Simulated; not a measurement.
# Be4P2O (built on the sites of a database entry of Ca4Sb2O): following an unstable mode, part 2 of 3

Wanted: the energy along a soft mode of Be4P2O (built on the sites of a database entry of Ca4Sb2O) and the structure at the end.

DFT PBEsol, scalar-relativistic, plane waves, PAW.

So far. Step 4 (The mode frozen in, largest atomic shift 0.32 Å): The run ends at a pressure of 1.32 GPa, with forces up to 0.33 eV/Å. Step 5 (Energy along the mode, all amplitudes (two of the runs …): The lowest of the steps tried is at 0.32 Å, 35.3 meV/atom below the parent; the bottom of the well need not coincide with a step.

The structure was built from a prototype and need not be the compound's stable phase.

### Step 6. Relaxation from the frozen mode

Starting from the lowest point found, all atoms and the cell are let go, so that strain and other modes of the same symmetry can join in.

Input file input.yaml:

```yaml
crystal:
  lattice:
    - [-1.7913590676, 1.7913590676, 5.4716745197]
    - [1.7913590676, -1.7913590676, 5.4716745197]
    - [1.7913590676, 1.7913590676, -5.4716745197]
  atoms:
    - { symbol: Be, position: [0.4857422775, 0.00441554, 0.4901578176] }
    - { symbol: Be, position: [0.0027975409, 0.4774961129, 0.4802936538] }
    - { symbol: Be, position: [0.3908529654, 0.4185000673, 0.1232514767] }
    - { symbol: Be, position: [0.7047514094, 0.7323985112, 0.1232514767] }
    - { symbol: P, position: [0.1375189469, 0.1324529891, -0.0225841673] }
    - { symbol: P, position: [0.8449628435, 0.8398968858, -0.0225841673] }
    - { symbol: O, position: [0.4865167809, 0.4787185617, -0.0347646574] }
kpoints:
  mp_grid: { grid: [16, 16, 16] }
hamiltonian:
  xc: pbesol
scf:
  occupations: { method: methfessel_paxton, width: 0.2 }
output:
  forces: true
  stress: true
  eigenvalues: true
relax:
  adjacent_minimum: "off"
  f_tol: 0.002
  max_steps: 120
  cell: { stress_tol: 0.03 }
```

Started as:

```
$ dft run input.yaml --threads 8 --pin off --max-ram 14336MiB --backend cpu --events-out ev --progress --plain --runs-dir out
```

Numbers of over 12 decimals in the logs are rounded to 6 here.

Log:

```text
[...]
Crystal: 7 atoms, lattice volume = 70.234 Å³
Basis set: ecut = 420 eV, 1355 PW (Γ), FFT grids on a1+a3, a2+a3, a3, exchange–correlation on 48×48×90 points (8 copies of the dense FFT grid, shifted against one another)
Bands: 19, of which v1, the nominal top of the filled ones, is band 12 counted from 1 (11 counted from 0)
Symmetry: 2 space group operations
[...]
k-points: 1098 of 4096 (time reversal used)
[...]
SCF iter   1: F=—  HF=-2403.806722 eV  |F-HF|=—  |Δ(HF+E_count)|=         —  Δρ=9.74e-3  dr2=5.66e-2  ethr=1.77e-3  ⟨swp⟩=5.7  Hψ=117115  notcnv=0
[...]
SCF iter   6: F=-2403.791765 eV  HF=-2403.791765 eV  |F-HF|=1.56e-8  |Δ(HF+E_count)|=   1.27e-7  S|Δr|=    0.00e0  Δρ=5.40e-6  dr2=3.26e-8  ethr=4.17e-10  ⟨swp⟩=8.6  Hψ=110949  notcnv=0
SCF 1 converged in 6 iterations: F = -2403.791765 eV  dr2 = 3.26e-8
[...]
relax step   1: F+E_penalty+E_count = -2403.79176519 eV  Δ(F+E_penalty+E_count) = +0.000e0 eV  max|allowed force component| = 3.216e-1 eV/Å  Δτ_max = 0.0000 Å  P = +1.315 GPa  Ω = 70.234 Å³  (6 SCF iters, dr2 threshold 1.00e-7 eV, accepted)
Crystal: 7 atoms, lattice volume = 70.826 Å³
Basis set: ecut = 420 eV, 1359 PW (Γ), FFT grids on a1+a3, a2+a3, a3, exchange–correlation on 48×48×90 points (8 copies of the dense FFT grid, shifted against one another)
[...]
iter 1 solved again at ethr=2.74e-5 eV; its pass at ethr=3.10e-3 eV (dr2=6.58e-3 eV) is discarded
[...]
SCF iter   5: F=-2403.872847 eV  HF=-2403.872847 eV  |F-HF|=3.44e-8  |Δ(HF+E_count)|=   1.62e-6  S|Δr|=    0.00e0  Δρ=1.61e-5  dr2=1.89e-7  ethr=2.92e-9  ⟨swp⟩=4.0  Hψ=101059  notcnv=0
SCF 2 converged in 5 iterations: F = -2403.872847 eV  dr2 = 1.89e-7
relax step   2: F+E_penalty+E_count = -2403.87284685 eV  Δ(F+E_penalty+E_count) = -8.108e-2 eV  max|allowed force component| = 3.384e-1 eV/Å  Δτ_max = 0.0288 Å  P = +0.503 GPa  Ω = 70.826 Å³  energy of the carried Pulay correction = -7.500e-4 eV  (5 SCF iters, dr2 threshold 7.00e-7 eV, accepted)
Crystal: 7 atoms, lattice volume = 72.151 Å³
Basis set: ecut = 420 eV, 1407 PW (Γ), FFT grids on a1+a3, a2+a3, a3, exchange–correlation on 48×48×90 points (8 copies of the dense FFT grid, shifted against one another)
[...]
SCF iter   6: F=-2404.063187 eV  HF=-2404.063187 eV  |F-HF|=9.04e-8  |Δ(HF+E_count)|=   5.31e-7  S|Δr|=    0.00e0  Δρ=1.31e-5  dr2=2.19e-7  ethr=2.92e-9  ⟨swp⟩=6.1  Hψ=101468  notcnv=0
SCF 3 converged in 6 iterations: F = -2404.063187 eV  dr2 = 2.19e-7
[...]
relax step   3: F+E_penalty+E_count = -2404.06318651 eV  Δ(F+E_penalty+E_count) = -1.903e-1 eV  max|allowed force component| = 5.545e-1 eV/Å  Δτ_max = 0.1071 Å  P = -0.462 GPa  Ω = 72.151 Å³  energy of the carried Pulay correction = -2.407e-3 eV  (6 SCF iters, dr2 threshold 7.00e-7 eV, accepted)
[... from here on, the SCF cycles and remarks between the steps are left out ...]
relax step   4: F+E_penalty+E_count = -2404.31952391 eV  Δ(F+E_penalty+E_count) = -2.563e-1 eV  max|allowed force component| = 8.821e-1 eV/Å  Δτ_max = 0.1204 Å  P = -0.906 GPa  Ω = 73.294 Å³  energy of the carried Pulay correction = -3.810e-3 eV  (6 SCF iters, dr2 threshold 7.00e-7 eV, accepted)
relax step   5: F+E_penalty+E_count = -2404.62165600 eV  Δ(F+E_penalty+E_count) = -3.021e-1 eV  max|allowed force component| = 4.476e-1 eV/Å  Δτ_max = 0.1244 Å  P = +0.194 GPa  Ω = 73.359 Å³  energy of the carried Pulay correction = -3.890e-3 eV  (6 SCF iters, dr2 threshold 7.00e-7 eV, accepted)
relax step   6: F+E_penalty+E_count = -2404.74706198 eV  Δ(F+E_penalty+E_count) = -1.254e-1 eV  max|allowed force component| = 7.131e-1 eV/Å  Δτ_max = 0.1229 Å  P = +0.752 GPa  Ω = 73.724 Å³  energy of the carried Pulay correction = -4.333e-3 eV  (6 SCF iters, dr2 threshold 7.00e-7 eV, accepted)
relax step   7: F+E_penalty+E_count = -2404.77373568 eV  Δ(F+E_penalty+E_count) = -2.667e-2 eV  max|allowed force component| = 1.267e-1 eV/Å  Δτ_max = 0.0494 Å  P = -0.376 GPa  Ω = 73.951 Å³  energy of the carried Pulay correction = -4.608e-3 eV  (6 SCF iters, dr2 threshold 7.00e-7 eV, accepted)
relax step   8: F+E_penalty+E_count = -2404.77746652 eV  Δ(F+E_penalty+E_count) = -3.731e-3 eV  max|allowed force component| = 2.674e-2 eV/Å  Δτ_max = 0.0115 Å  P = +0.057 GPa  Ω = 73.788 Å³  energy of the carried Pulay correction = -4.411e-3 eV  (5 SCF iters, dr2 threshold 7.00e-7 eV, accepted)
relax step   9: F+E_penalty+E_count = -2404.77749151 eV  Δ(F+E_penalty+E_count) = -2.499e-5 eV  max|allowed force component| = 8.439e-3 eV/Å  Δτ_max = 0.0031 Å  P = -0.027 GPa  Ω = 73.822 Å³  energy of the carried Pulay correction = -4.452e-3 eV  (5 SCF iters, dr2 threshold 6.13e-8 eV, accepted)
relax step  10: F+E_penalty+E_count = -2404.77752127 eV  Δ(F+E_penalty+E_count) = -2.976e-5 eV  max|allowed force component| = 1.804e-4 eV/Å  Δτ_max = 0.0009 Å  P = -0.004 GPa  Ω = 73.814 Å³  energy of the carried Pulay correction = -4.441e-3 eV  (5 SCF iters, dr2 threshold 9.51e-9 eV, accepted)
relax step  11: F+E_penalty+E_count = -2404.86293240 eV  Δ(F+E_penalty+E_count) = -8.541e-2 eV  max|allowed force component| = 5.197e-2 eV/Å  Δτ_max = 0.0000 Å  P = +1.162 GPa  Ω = 73.814 Å³  stress off target by 3.09e0 GPa  SCF on the basis re-selected at this cell (its energy is not comparable with the rows above)  (7 SCF iters)
relax step  12: F+E_penalty+E_count = -2404.87860309 eV  Δ(F+E_penalty+E_count) = -1.567e-2 eV  max|allowed force component| = 2.505e-2 eV/Å  Δτ_max = 0.0191 Å  P = +0.133 GPa  Ω = 74.531 Å³  energy of the carried Pulay correction = -9.096e-4 eV  (5 SCF iters, dr2 threshold 7.00e-7 eV, accepted)
relax step  13: F+E_penalty+E_count = -2404.88039177 eV  Δ(F+E_penalty+E_count) = -1.789e-3 eV  max|allowed force component| = 1.940e-2 eV/Å  Δτ_max = 0.0101 Å  P = +0.096 GPa  Ω = 74.645 Å³  energy of the carried Pulay correction = -1.058e-3 eV  (5 SCF iters, dr2 threshold 7.00e-7 eV, accepted)
relax step  14: F+E_penalty+E_count = -2404.88033765 eV  Δ(F+E_penalty+E_count) = +5.412e-5 eV  max|allowed force component| = 9.629e-3 eV/Å  Δτ_max = 0.0019 Å  P = -0.039 GPa  Ω = 74.715 Å³  energy of the carried Pulay correction = -1.155e-3 eV  (4 SCF iters, dr2 threshold 3.58e-8 eV, accepted)
relax step  15: F+E_penalty+E_count = -2404.88038177 eV  Δ(F+E_penalty+E_count) = -4.412e-5 eV  max|allowed force component| = 1.539e-3 eV/Å  Δτ_max = 0.0006 Å  P = +0.000 GPa  Ω = 74.691 Å³  energy of the carried Pulay correction = -1.122e-3 eV  (4 SCF iters, dr2 threshold 1.00e-8 eV, accepted)
relax step  16: F+E_penalty+E_count = -2404.88213331 eV  Δ(F+E_penalty+E_count) = -1.752e-3 eV  max|allowed force component| = 1.497e-3 eV/Å  Δτ_max = 0.0000 Å  P = +0.018 GPa  Ω = 74.691 Å³  stress off target by 9.47e-2 GPa  SCF on the basis re-selected at this cell (its energy is not comparable with the rows above)  (6 SCF iters)
relax step  17: F+E_penalty+E_count = -2404.88213468 eV  Δ(F+E_penalty+E_count) = -1.373e-6 eV  max|allowed force component| = 1.566e-4 eV/Å  Δτ_max = 0.0009 Å  P = -0.003 GPa  Ω = 74.711 Å³  energy of the carried Pulay correction = -2.433e-5 eV  (5 SCF iters, dr2 threshold 2.24e-8 eV, accepted)
[...]
SCF iter   4: F=-2404.882159 eV  HF=-2404.882159 eV  |F-HF|=2.27e-12  |Δ(HF+E_count)|=   6.92e-9  S|Δr|=    0.00e0  Δρ=1.21e-7  dr2=1.28e-11  ethr=1.00e-12  ⟨swp⟩=5.8  Hψ=111790  notcnv=0
SCF 18 converged in 4 iterations: F = -2404.882159 eV  dr2 = 1.28e-11
relax step  18: F+E_penalty+E_count = -2404.88215887 eV  Δ(F+E_penalty+E_count) = -2.418e-5 eV  max|allowed force component| = 1.567e-4 eV/Å  Δτ_max = 0.0000 Å  P = -0.002 GPa  Ω = 74.711 Å³  stress off target by 1.45e-2 GPa  SCF on the basis re-selected at this cell (its energy is not comparable with the rows above)  (4 SCF iters)
[...]
SCF converged after 4 iterations
[...]
Free energy (F): -2404.882159 eV
[...]
Internal energy: -2404.882500 eV  (E = F + TS)
E sigma→0 (E₀):  -2404.882244 eV
Entropy (-TS):   0.000341 eV (0.049 meV/atom)
Fermi energy:    8.397323 eV
[...]
--- Forces (eV/Å), atoms counted from 1 ---
  atom   1  Be     0.00012503     0.00004610    -0.00000000
  atom   2  Be    -0.00002180     0.00010425     0.00000000
  atom   3  Be    -0.00008157     0.00009997    -0.00001857
  atom   4  Be    -0.00008157     0.00009997     0.00001857
  atom   5  P      0.00006958    -0.00015678     0.00003083
  atom   6  P      0.00006958    -0.00015678    -0.00003083
  atom   7  O     -0.00007961    -0.00003729    -0.00000000
  max |Σ_I F_I| component: 5.53e-7 eV/Å
--- Stress (GPa, compression-positive) ---
        0.006658       0.001073      -0.000000
        0.001073      -0.014400       0.000000
       -0.000000       0.000000       0.000457
  P = ⅓ Tr σ = -0.0024 GPa (-0.024 kbar)
--- Band table (eV; the first three rows and the last of 1098) ---
  k-point 0: bands = [... 8 lower, 6.5387, 6.5742, 6.9569, 6.9813, 9.3382, 10.0514, 11.6389, 12.0789, ... 3 higher]
  k-point 1: bands = [... 8 lower, 6.2198, 6.2347, 6.7886, 7.0427, 9.4947, 10.4856, 11.8390, 12.2773, ... 3 higher]
  k-point 2: bands = [... 8 lower, 5.4671, 5.5664, 6.4507, 7.1913, 9.9536, 11.4021, 11.8765, 12.9436, ... 3 higher]
  k-point 1097: bands = [... 8 lower, 5.2875, 6.0057, 6.8129, 8.2297, 8.5328, 10.4771, 11.1831, 11.3520, ... 3 higher]
--- Relaxed structure (15 steps of the walk, 15 accepted, 3 SCFs on fresh bases) ---
  F+E_penalty+E_count = -2404.88215887 eV   max|allowed force component| = 1.567e-4 eV/Å   (the final SCF, on the basis selected at the relaxed cell)
  cell:  # Å, volume = 74.7111 Å³
    - [-2.226236, 1.709320, 4.908334]
    - [2.226236, -1.709320, 4.908334]
    - [2.226220, 1.709303, -4.908334]
  atoms:
    - { symbol: Be, position: [0.507583, 0.053652, 0.561235] }
    - { symbol: Be, position: [0.00758588, 0.330356, 0.337942] }
    - { symbol: Be, position: [0.362357, 0.514141, 0.166969] }
    - { symbol: Be, position: [0.652827, 0.804612, 0.166969] }
    - { symbol: P, position: [0.163232, 0.123887, -0.024152] }
    - { symbol: P, position: [0.851961, 0.812616, -0.024152] }
    - { symbol: O, position: [0.507597, 0.444614, -0.047789] }
```

Elapsed: 7.9 min, on 8 threads of Intel Xeon Platinum 8259CL at 2.50GHz (Skylake/Cascade Lake), shared host; peak memory 1.9 GiB.

Relaxation path:

```csv
step,energy less that of the first step (eV),largest force component (eV/Å),pressure (GPa),volume (Å³)
1,0.0000,0.3216,1.32,70.23
2,-0.0811,0.3384,0.50,70.83
3,-0.2714,0.5545,-0.46,72.15
4,-0.5278,0.8821,-0.91,73.29
5,-0.8299,0.4476,0.19,73.36
6,-0.9553,0.7131,0.75,73.72
7,-0.9820,0.1267,-0.38,73.95
8,-0.9857,0.0267,0.06,73.79
9,-0.9857,0.0084,-0.03,73.82
10,-0.9858,0.0002,0.00,73.81
11*,-1.0712,0.0520,1.16,73.81
12,-1.0868,0.0251,0.13,74.53
13,-1.0886,0.0194,0.10,74.64
14,-1.0886,0.0096,-0.04,74.71
15,-1.0886,0.0015,0.00,74.69
16*,-1.0904,0.0015,0.02,74.69
17,-1.0904,0.0002,0.00,74.71
18*,-1.0904,0.0002,0.00,74.71
```

Relaxation steps marked * repeat the geometry before them on a plane-wave basis chosen anew for their cell, so energy and pressure can jump there.

The run keeps the 2 symmetry operations that it works with, so distortions that break them were not tested.

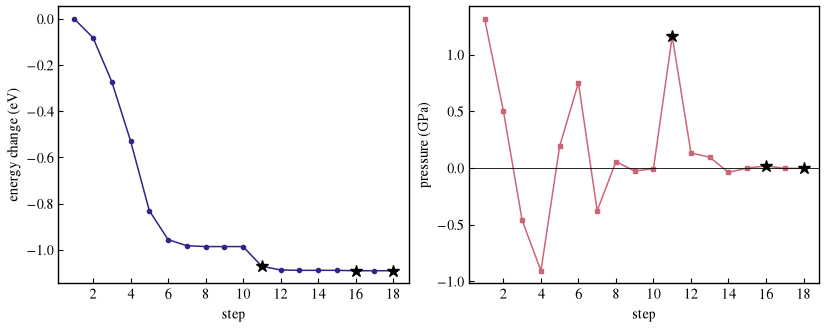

Energy and pressure along the relaxation. Stars mark steps on a basis chosen anew.

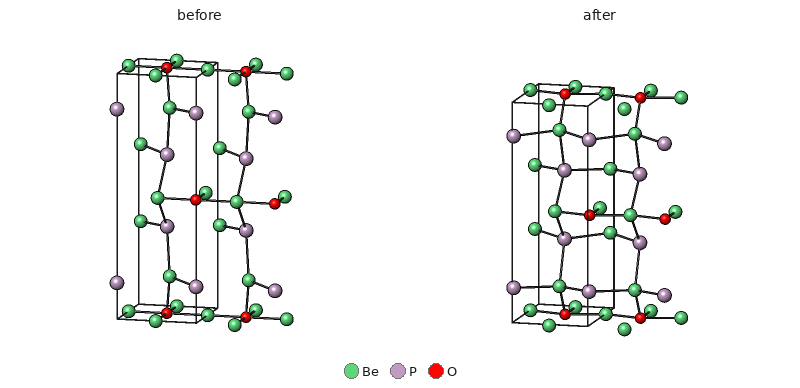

The structure before and after the relaxation, drawn at the same scale. Bonds to atoms that aren't drawn are left out.

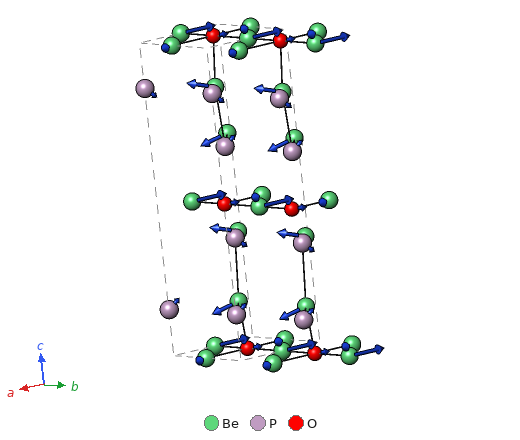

Displacements in the relaxation, exaggerated, measured against the changing cell; the longest in the cell stands for 0.66 Å. Bonds to atoms that aren't drawn are left out. 1×2×1 conventional cells are drawn. Some periodic images of atoms are drawn too.

```
     cell as run  before   after   change
           a (Å)   6.030   5.654   -6.2 %
           b (Å)   6.030   5.654   -6.2 %
           c (Å)   6.030   5.654   -6.2 %
           α (°)  145.43  133.63   -8.1 %
           β (°)  145.43  144.81   -0.4 %
           γ (°)   49.69   59.52  +19.8 %
volume (Å³/atom)   10.03   10.67   +6.4 %
```

The atoms that moved most (Å, as changes of fractional coordinates times the final cell):

```csv
atom,dx,dy,dz,length
Be2,-0.655,0.016,0.000,0.655
Be3,0.374,-0.137,0.115,0.414
Be4,0.374,-0.137,-0.115,0.414
Be1,0.219,0.075,0.000,0.232
O7,-0.152,0.072,0.000,0.168
P6,-0.080,0.056,-0.092,0.134
P5,-0.080,0.056,0.092,0.134
```

This step gave:

| Item | Value |
| --- | --- |
| pressure | -0.002428 GPa |
| volume per atom | 10.67 Å³ |
| gap on the k-mesh | 0 eV |

The distorted start has space group Cm; the relaxation ends in Imm2.

### Step 7. The new phase in its own primitive cell

The relaxed structure is symmetrised, reduced to its primitive cell and relaxed tightly, as its phonons need.

Input file input.yaml:

```yaml
crystal:
  lattice:
    - [-1.7093113461, 4.908333516, 2.2262279454]
    - [1.7093113461, -4.908333516, 2.2262279454]
    - [1.7093113461, 4.908333516, -2.2262279454]
  atoms:
    - { symbol: Be, position: [0.0612490586, 0.5612490586, 0.5] }
    - { symbol: Be, position: [0.3379532187, 0.3379532187, 0.0] }
    - { symbol: Be, position: [0.5217382371, 0.1669733116, 0.3547649255] }
    - { symbol: Be, position: [0.8122083861, 0.1669733116, 0.6452350745] }
    - { symbol: P, position: [0.1314840193, 0.9758484962, 0.155635523] }
    - { symbol: P, position: [0.8202129732, 0.9758484962, 0.844364477] }
    - { symbol: O, position: [0.4522108383, 0.9522108383, 0.5] }
kpoints:
  mp_grid: { grid: [14, 14, 14] }
hamiltonian:
  xc: pbesol
scf:
  occupations: { method: methfessel_paxton, width: 0.2 }
output:
  forces: true
  stress: true
  eigenvalues: true
relax:
  adjacent_minimum: "off"
  f_tol: 0.001
  max_steps: 60
  cell: { stress_tol: 0.01 }
```

Log:

```text
[...]
Crystal: 7 atoms, lattice volume = 74.711 Å³
Basis set: ecut = 420 eV, 1463 PW (Γ), FFT grids on a1+a2, a2+a3, a3, exchange–correlation on 60×48×80 points (8 copies of the dense FFT grid, shifted against one another)
Bands: 19, of which v1, the nominal top of the filled ones, is band 12 counted from 1 (11 counted from 0)
Symmetry: 4 space group operations
[...]
- [1.709129, 4.908295, -2.226440]
  atoms:
    - { symbol: Be, position: [0.061260, 0.561260, 0.500000] }
    - { symbol: Be, position: [0.337933, 0.337933, 0.0] }
    - { symbol: Be, position: [0.521733, 0.166961, 0.354773] }
    - { symbol: Be, position: [0.812188, 0.166961, 0.645227] }
    - { symbol: P, position: [0.131509, 0.975867, 0.155642] }
    - { symbol: P, position: [0.820225, 0.975867, 0.844358] }
    - { symbol: O, position: [0.452207, 0.952207, 0.500000] }
[key lines of the parts left out:]
SCF converged after 6 iterations
Free energy (F): -2404.882230 eV
Fermi energy:    8.409164 eV
P = ⅓ Tr σ = -0.0001 GPa (-0.001 kbar)
```

The job ended after 53 s (8 threads; peak memory 0.97 GiB).

Little changed from the start: no atom moved by 0.005 Å and no cell edge by 0.1 %.

Numbers from this step:

| Property | Result |
| --- | --- |
| pressure | -1.18e-4 GPa |

The largest force component left is 0.89 meV/Å and the pressure is 0.000 GPa, within the tolerances set. The cell now holds 10.67 Å³/atom.

[end of part 2 of 3]

[Logs are printed without paths, hosts, clocks, repeated set-up lines and the standing remarks that a program may print on its own settings, such as how far it seeks lower states.]

[Hosts, paths, dates, database ids (printed as entryN), source tags and the programs' standing remarks are cut or masked in the printed files.]
